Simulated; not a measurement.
## Electronic structure of C in real space

C, 128 atoms, a = 19.69 Å, b = 19.69 Å, c = 16.00 Å, α = 90.00°, β = 90.00°, γ = 60.00°.

All numbers below come from DFT LDA, scalar-relativistic, plane waves, PAW.

In a PAW calculation such maps are meaningful between the atoms, not at the nuclei.

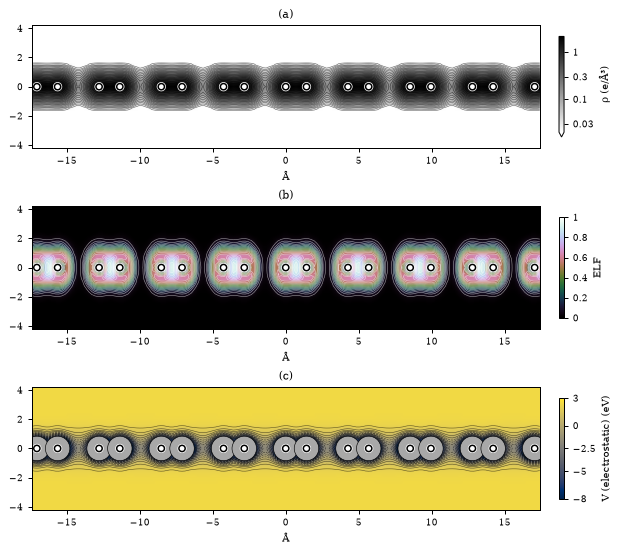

Figure 1. (a) valence pseudo-density; (b) electron localisation function; (c) electrostatic potential energy of an electron on the (11̄0) plane of the calculation cell, a cut from vacuum to vacuum. Circles mark the nuclei in the plane (C). Grey discs cover the atomic cores in the potential map.

What do the fields say about this system?

- Atoms in the plane: C.
- C–C (1.42 Å): the density is about 2 e/Å³ at the midpoint; the ELF peaks at about 0.95 between the atoms.
- The density dies away to nearly zero in the vacuum.
- Outside the cores the potential energy rises away from the atoms and is highest in the vacuum; its zero is arbitrary.

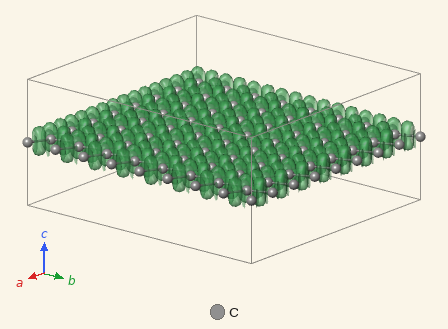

Figure 2. Isosurface of the ELF at 0.75 (green), seen slightly off an axis. Only the valence region is drawn (cores and ρ < 0.01 e/Å³ removed). Sticks mark near contacts.

Identify the bonds, lone pairs and shells in this picture.

At this value the surface marks out 192 regions between bonded C–C atoms, counted in one cell of 128 atoms. Counts are for one cell; the picture repeats the cell along the surface.

Does the calculation give a band gap?

It is metallic or semimetallic at this level of theory: no gap opens.

Timing: the LDA single point behind this (128 atoms in its input) took 5 min on 8 threads of Intel Xeon Platinum 8488C (Sapphire Rapids), with a peak memory of 16 GiB. The command was `dft run input.yaml --threads 8 --pin off --max-ram 20480MiB --backend cpu --events-out ev --progress --plain --runs-dir out`. The host was shared, so the time is rough. The program was a development build.
